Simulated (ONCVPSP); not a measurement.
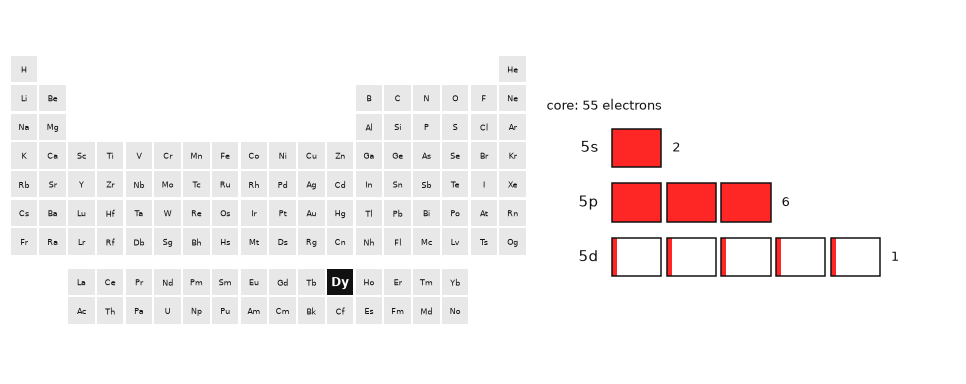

Left, the place of dysprosium in the periodic table; right, the valence shells of the reference configuration: a box for each of the 2l + 1 orbitals, shaded by the share of the shell that is filled, with the electron count at the right.

# Run report: Dy, pseudopotential generation (part 1 of 2)

System: dysprosium (Dy, Z = 66), core [Kr] 4d10 4f9, reference valence 5s2 5p6 5d1 (an ion of charge +2), valence charge 11.
Method: ONCV potential, LDA (Perdew-Wang 92), fully relativistic, made with ONCVPSP 4.0.1.

Input:
```
# ATOM AND REFERENCE CONFIGURATION
# atsym  z   nc   nv     iexc    psfile
  Dy 66.00   10    3  -001012      upf
#
#   n    l    f
    1    0    2.00
    2    0    2.00
    2    1    6.00
    3    0    2.00
    3    1    6.00
    3    2   10.00
    4    0    2.00
    4    1    6.00
    4    2   10.00
    4    3    9.00
    5    0    2.00
    5    1    6.00
    5    2    1.00
#
# PSEUDOPOTENTIAL AND OPTIMIZATION
# lmax
    2
#
#   l,   rc,      ep,       ncon, nbas, qcut
    0    1.35    0.00    4    7    4.30
    1    2.10    0.00    4    7    5.30
    2    2.25    0.00    4    8    5.00
#
# LOCAL POTENTIAL
# lloc, lpopt,  rc(5),   dvloc0
    4    5    0.90    6.00
#
# VANDERBILT-KLEINMAN-BYLANDER PROJECTORs
# l, nproj, debl
    0    2    1.30
    1    2    1.30
    2    2    1.70
#
# MODEL CORE CHARGE
# icmod, fcfact, rcfact
    3    1.50    1.55
#
# LOG DERIVATIVE ANALYSIS
# epsh1, epsh2, depsh
   -4.00    5.00    0.02
#
# OUTPUT GRID
# rlmax, drl
    6.00    0.01
#
# TEST CONFIGURATIONS
# ncnf
    4
# nvcnf
#   n    l    f
    4
    5    0    2.00
    5    1    6.00
    5    2    1.00
    6    0    2.00
#
    4
    5    0    2.00
    5    1    6.00
    5    2    1.00
    6    0    1.00
#
    3
    5    0    2.00
    5    1    6.00
    5    2    0.00
#
    4
    5    0    2.00
    5    1    6.00
    5    2    0.00
    6    0    2.00
#
```

Hardware: 1 CPU thread, shared host.

Launched with:
```bash
oncvpspr.x < Dy.dat > Dy.out
```

The program's output (extracts):
```
ONCVPSP  (Optimized Norm-Conservinng Vanderbilt PSeudopotential)
relativistic version 4.0.1

#   n    l    f        energy (Ha)
    1    0    2.00    -1.9688133D+03
    2    0    2.00    -3.2837026D+02
    2    1    6.00    -2.8305949D+02    -3.1243255D+02
    3    0    2.00    -7.3702715D+01
    3    1    6.00    -6.0642337D+01    -6.6738971D+01
    3    2   10.00    -4.7303136D+01    -4.8635386D+01
    4    0    2.00    -1.5190357D+01
    4    1    6.00    -1.1069161D+01    -1.2443387D+01
    4    2   10.00    -6.2868648D+00    -6.5365639D+00
    4    3    9.00    -8.4957408D-01    -8.8431559D-01
    5    0    2.00    -2.4638782D+00
    5    1    6.00    -1.5156187D+00    -1.7025258D+00
    5    2    1.00    -5.6054837D-01    -5.7512378D-01

Reference configufation results
  iterations    30
  all-electron total energy (Ha)   -1.21594263D+04

Begin loop to  construct optimized pseudo wave functions
and semi-local pseudopoentials for all angular momenta

WARNING wellstate: negative energy specified for n= 6 l=  0
WARNING scattering state with energy  0.25000000
WARNING will be used for the first projector

   Wellstate for l =  0  n =  7 kap= -1
     eigenvalue =   0.2500
     asymptotic potential =   0.7500
     half-point radius =  4.3473

Calculating optimized projector #   1

 for l=   0

    Fraction of norm inside rc  0.607605
    Optimizing pswf for qcut=   4.29 a_B^-1,  ecut=   9.21 Ha
    Residual kinetic energy error=  7.24D-02 Ha

    Energy error per electron        Cutoff
         Ha          eV             Ha
         0.01000     0.27211       44.12
         0.00100     0.02721       63.00
         0.00010     0.00272       73.62
         0.00001     0.00027      103.89

Calculating optimized projector #   2

 for l=   0

    Fraction of norm inside rc  0.037147
    Optimizing pswf for qcut=   4.29 a_B^-1,  ecut=   9.21 Ha
    Residual kinetic energy error=  1.84D-02 Ha

    Energy error per electron        Cutoff
         Ha          eV             Ha
         0.01000     0.27211       10.80
         0.00100     0.02721       29.58
         0.00010     0.00272       59.96
         0.00001     0.00027       94.94

WARNING wellstate: negative energy specified for n= 6 l=  1
WARNING scattering state with energy  0.25000000
WARNING will be used for the first projector

   Wellstate for l =  1  n =  7 kap= -2
     eigenvalue =   0.2500
     asymptotic potential =   0.7500
     half-point radius =  5.4934

Calculating optimized projector #   1

 for l=   1

    Fraction of norm inside rc  0.862466
    Optimizing pswf for qcut=   5.29 a_B^-1,  ecut=  14.01 Ha
    Residual kinetic energy error=  2.91D-05 Ha

    Energy error per electron        Cutoff
         Ha          eV             Ha
         0.01000     0.27211        5.42
         0.00100     0.02721        7.04
         0.00010     0.00272       11.50
         0.00001     0.00027       27.97

Calculating optimized projector #   2

 for l=   1

    Fraction of norm inside rc  0.063495
    Optimizing pswf for qcut=   5.29 a_B^-1,  ecut=  14.01 Ha
    Residual kinetic energy error=  6.91D-05 Ha

    Energy error per electron        Cutoff
         Ha          eV             Ha
         0.01000     0.27211        4.89
         0.00100     0.02721        6.87
         0.00010     0.00272       13.29
         0.00001     0.00027       33.91

   Wellstate for l =  1  n =  7 kap=  1
     eigenvalue =  -0.4025

Calculating optimized projector #   1

 for l=   1

    Fraction of norm inside rc  0.902851
    Optimizing pswf for qcut=   5.29 a_B^-1,  ecut=  14.01 Ha
    Residual kinetic energy error=  8.41D-06 Ha

    Energy error per electron        Cutoff
         Ha          eV             Ha
         0.01000     0.27211        6.50
         0.00100     0.02721        8.34
         0.00010     0.00272        9.86
         0.00001     0.00027       12.46

Calculating optimized projector #   2

 for l=   1

    Fraction of norm inside rc  0.069359
    Optimizing pswf for qcut=   5.29 a_B^-1,  ecut=  14.01 Ha
    Residual kinetic energy error=  5.14D-05 Ha

    Energy error per electron        Cutoff
         Ha          eV             Ha
         0.01000     0.27211        5.55
         0.00100     0.02721        7.41
         0.00010     0.00272       10.64
         0.00001     0.00027       34.22

   Wellstate for l =  2  n =  7 kap= -3
     eigenvalue =   1.1395
     asymptotic potential =   1.6395
     half-point radius =  4.4013

Calculating optimized projector #   1

 for l=   2

    Fraction of norm inside rc  0.528209
    Optimizing pswf for qcut=   4.99 a_B^-1,  ecut=  12.47 Ha
    Residual kinetic energy error=  1.87D-05 Ha

    Energy error per electron        Cutoff
         Ha          eV             Ha
         0.01000     0.27211        6.64
         0.00100     0.02721        9.09
         0.00010     0.00272       11.10
         0.00001     0.00027       14.76

Calculating optimized projector #   2

 for l=   2

    Fraction of norm inside rc  0.105818
    Optimizing pswf for qcut=   4.99 a_B^-1,  ecut=  12.47 Ha
    Residual kinetic energy error=  5.49D-05 Ha

    Energy error per electron        Cutoff
         Ha          eV             Ha
         0.01000     0.27211        7.54
         0.00100     0.02721       10.12
         0.00010     0.00272       11.97
         0.00001     0.00027       15.99

   Wellstate for l =  2  n =  7 kap=  2
     eigenvalue =   1.1249

Calculating optimized projector #   1

 for l=   2

    Fraction of norm inside rc  0.550519
    Optimizing pswf for qcut=   4.99 a_B^-1,  ecut=  12.47 Ha
    Residual kinetic energy error=  2.96D-05 Ha

    Energy error per electron        Cutoff
         Ha          eV             Ha
         0.01000     0.27211        6.93
         0.00100     0.02721        9.40
         0.00010     0.00272       11.43
         0.00001     0.00027       17.50

Calculating optimized projector #   2

 for l=   2

    Fraction of norm inside rc  0.106874
    Optimizing pswf for qcut=   4.99 a_B^-1,  ecut=  12.47 Ha
    Residual kinetic energy error=  8.51D-05 Ha

    Energy error per electron        Cutoff
         Ha          eV             Ha
         0.01000     0.27211        7.83
         0.00100     0.02721       10.36
         0.00010     0.00272       12.33
         0.00001     0.00027       18.23

Construct Vanderbilt / Kleinmman-Bylander projectors

B matrix Hermiticity error, ll=  0  kap= -1
   1   2   -2.8577D-04

  Orthonormal projector coefficients  1.9731E+01  4.4630E+00

B matrix Hermiticity error, ll=  1  kap= -2
   1   2   -1.4365D-04

  Orthonormal projector coefficients  1.0232E+01  9.7923E-01

B matrix Hermiticity error, ll=  1  kap=  1
   1   2   -1.6666D-04

  Orthonormal projector coefficients  1.0162E+01  9.6756E-01

B matrix Hermiticity error, ll=  2  kap= -3
   1   2   -1.0850D-04

  Orthonormal projector coefficients  6.7932E+00  5.6280E-01

B matrix Hermiticity error, ll=  2  kap=  2
   1   2   -1.1177D-04

  Orthonormal projector coefficients  7.0017E+00  6.3036E-01

 Orthonormal scalar projector coefficients, l =  1
  1.0197E+01  9.7779E-01  8.4080E-03  1.4730E-04

 Orthonormal spin-orbit projector coefficients, l =  1
 -4.7471E-01  4.5937E-01  7.2794E-02 -3.1117E-03

 Orthonormal scalar projector coefficients, l =  2
  6.8740E+00  5.9071E-01  1.7485E-03  2.9592E-05

 Orthonormal spin-orbit projector coefficients, l =  2
 -1.7002E-01  4.8324E-02  1.2191E-02 -9.3224E-04

Model core correction analysis
  based on d2Exc/dn_idn_j

d2excae - all-electron derivatives

   -2.015430D-02   -1.766326D-02   -8.617701D-03
   -1.766328D-02   -1.755299D-02   -1.174132D-02
   -8.617599D-03   -1.174084D-02   -1.934476D-02

d2excps - pseudofunction derivatives with no core correction

   -4.028982D-02   -3.335520D-02   -1.489857D-02
   -3.335611D-02   -3.035678D-02   -1.848447D-02
   -1.489848D-02   -1.848232D-02   -2.909139D-02

rms 2nd derivative error    1.214126E-02

rmatch, rhocmatch    1.1072    5.5614

Teter function model core charge with specified parameters

d2excps - pseudofunction derivatives with core correction

   -3.175496D-02   -2.683318D-02   -1.293406D-02
   -2.683343D-02   -2.518318D-02   -1.672191D-02
   -1.293361D-02   -1.671960D-02   -2.816509D-02

rms 2nd derivative error    7.642175E-03

Pseudoatom total energy  -37.961150

Diagnostic tests using Vanderbilt-Kleinman-Bylander pseudopotentials
  relativistic with J = L +/- 1/2 projectors

   l  kap   rcore       rmatch      e in        delta e    norm test   slope test

   0  -1   1.3568851   1.3980831  -2.4638782   0.0000295   1.0005502   1.0006315
   0  -1   1.3568851   1.3980831   0.2500000   0.0000135   1.0003959   1.0003959

   1  -2   2.1124851   2.1766247  -1.5156187  -0.0000023   1.0000891   1.0000984
   1   1   2.1124851   2.1766247  -1.7025258  -0.0000002   1.0001051   1.0001048
   1  -2   2.1124851   2.1766247   0.2500000   0.0000137   1.0002613   1.0002613
   1   1   2.1124851   2.1766247   0.2240345   0.0000174   1.0002311   1.0002311

   2  -3   2.2561681   2.3246702  -0.5605484  -0.0000016   1.0000386   1.0000606
   2   2   2.2561681   2.3246702  -0.5751238   0.0000035   1.0000427   1.0000276
   2  -3   2.2561681   2.3246702   1.1394516   0.0000143   1.0002280   1.0002280
   2   2   2.2561681   2.3246702   1.1309636   0.0000168   1.0002250   1.0002250

Diagnostic tests using Vanderbilt-Kleinman-Bylander pseudopotentials
  relativistic with scalar and spin-orbit non-local projectors

   l  kap   rcore       rmatch      e in        delta e    norm test   slope test

   0  -1   1.3568851   1.3980831  -2.4638782   0.0000295   1.0005502   1.0006315
   0  -1   1.3568851   1.3980831   0.2500000   0.0000135   1.0003959   1.0003959

   1  -2   2.1124851   2.1766247  -1.5156187  -0.0002428   1.0000916   0.9999044
   1   1   2.1124851   2.1766247  -1.7025258  -0.0001999   1.0000749   0.9999465
   1  -2   2.1124851   2.1766247   0.2500000   0.0000118   1.0002747   1.0002747
   1   1   2.1124851   2.1766247   0.2240345  -0.0000371   1.0003042   1.0003042

   2  -3   2.2561681   2.3246702  -0.5605484  -0.0002178   1.0000264   0.9984408
   2   2   2.2561681   2.3246702  -0.5751238  -0.0002214   1.0000446   0.9985800
   2  -3   2.2561681   2.3246702   1.1394516  -0.0001862   1.0000794   1.0000794
   2   2   2.2561681   2.3246702   1.1309636  -0.0001573   1.0000809   1.0000809

Ghost test for J = L + 1/2

 Testing for bound ghosts
   n   l    E NL Schr. Eq   E Basis Diag.   E Cutoff

       0                       -2.717559    102.00  WARNING - GHOST(-)
   1   0       -2.463849       -2.463599    102.00

   2   1       -1.515621       -1.515582     50.17

   3   2       -0.560550       -0.559412     67.58

 Testing for highly-localized positive-energy ghosts
       l    <radius>/rc     E Basis Diag.   E Cutoff

       1        0.966492        2.428680     50.17  WARNING - GHOST(+)

Ghost test for J = L - 1/2

 Testing for bound ghosts
   n   l    E NL Schr. Eq   E Basis Diag.   E Cutoff

       0                       -2.717559    102.00  WARNING - GHOST(-)
   1   0       -2.463849       -2.463599    102.00

   2   1       -1.702526       -1.702478     50.17

   3   2       -0.575120       -0.574160     67.58

 Testing for highly-localized positive-energy ghosts
       l    <radius>/rc     E Basis Diag.   E Cutoff

       1        0.505848        3.263132     50.17  WARNING - GHOST(+)

Test configuration 0

   n   l kap    f        eae           eps        diff
   1   0  -1  2.0000-1968.81329613
   2   0  -1  2.0000 -328.37025536
   2   1  -2  4.0000 -283.05949213
   2   1   1  2.0000 -312.43254898
   3   0  -1  2.0000  -73.70271462
   3   1  -2  4.0000  -60.64233680
   3   1   1  2.0000  -66.73897113
   3   2  -3  6.0000  -47.30313587
   3   2   2  4.0000  -48.63538625
   4   0  -1  2.0000  -15.19035683
   4   1  -2  4.0000  -11.06916111
   4   1   1  2.0000  -12.44338733
   4   2  -3  6.0000   -6.28686478
   4   2   2  4.0000   -6.53656391
   4   3  -4  5.1429   -0.84957408
   4   3   3  3.8571   -0.88431559
   5   0  -1  2.0000   -2.46387822   -2.46384868    2.95E-05
   5   1  -2  4.0000   -1.51561868   -1.51562097   -2.29E-06
   5   1   1  2.0000   -1.70252582   -1.70252601   -1.87E-07
   5   2  -3  0.6000   -0.56054837   -0.56054994   -1.58E-06
   5   2   2  0.4000   -0.57512378   -0.57512032    3.46E-06

    Total energies and differences
      AE_ref= -1.21594263E+04  AE_tst= -1.21594263E+04  dif=  0.00E+00
      PS_ref= -3.79611502E+01  PS_tst= -3.79611502E+01  dif= -1.42E-14
      PSP excitation error=  1.42E-14

Test configuration 1

   n   l kap    f        eae           eps        diff
   1   0  -1  2.0000-1968.28790939
   2   0  -1  2.0000 -327.84825744
   2   1  -2  4.0000 -282.53734046
   2   1   1  2.0000 -311.91017274
   3   0  -1  2.0000  -73.18219033
   3   1  -2  4.0000  -60.12180737
   3   1   1  2.0000  -66.21836308
   3   2  -3  6.0000  -46.78256789
   3   2   2  4.0000  -48.11479192
   4   0  -1  2.0000  -14.66945455
   4   1  -2  4.0000  -10.54809837
   4   1   1  2.0000  -11.92244233
   4   2  -3  6.0000   -5.76573955
   4   2   2  4.0000   -6.01546882
   4   3  -4  5.1429   -0.32898024
   4   3   3  3.8571   -0.36364799
   5   0  -1  2.0000   -1.94278470   -1.93856510    4.22E-03
   5   1  -2  4.0000   -0.99753406   -0.99446362    3.07E-03
   5   1   1  2.0000   -1.18299276   -1.17937584    3.62E-03
   5   2  -3  0.6000   -0.08687370   -0.08679443    7.93E-05
   5   2   2  0.4000   -0.09750776   -0.09730988    1.98E-04
   6   0  -1  2.0000   -0.16200103   -0.16277053   -7.69E-04
```

(Continued in part 2.) Outcome of the run: generated, with a ghost state.

The ONCVPSP run behind this took 7.6 s of wall time on one thread (processor not recorded).
